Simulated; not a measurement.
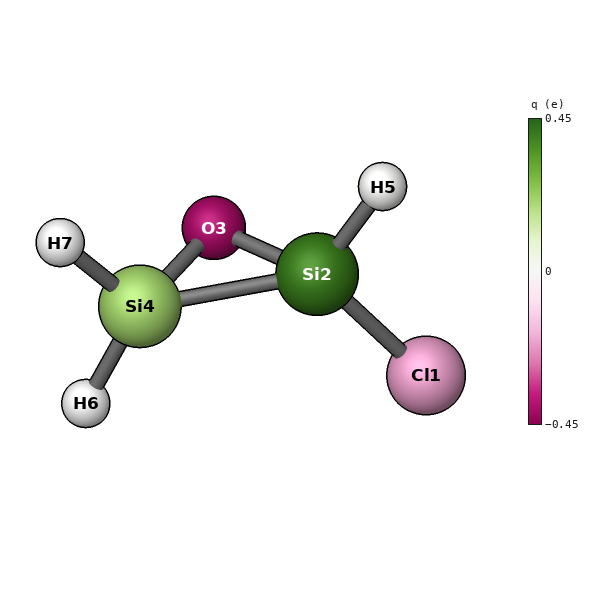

Atoms are coloured by their Mulliken charges. The geometry was computed by an optimisation with PBE0-D4/def2-TZVP. No frequency run is at hand to confirm it as a minimum. Method: RKS PBE0-D4/def2-TZVP.

Give the Mulliken charges atom by atom.

| atom | value (e) |
| --- | --- |
| Cl1 | −0.21 |
| Si2 | 0.40 |
| O3 | −0.41 |
| Si4 | 0.21 |
| H5 | 0.00 |
| H6 | 0.00 |
| H7 | −0.01 |

Mulliken values depend strongly on the basis set and can even reverse the polarity of a bond.

Timing: the PBE0-D4/def2-TZVP relaxation behind this (7 atoms in its input) needed 35 s (wall time) on 2 threads of Arm Neoverse V2. The host was shared, so the time is rough. The program was a development build.
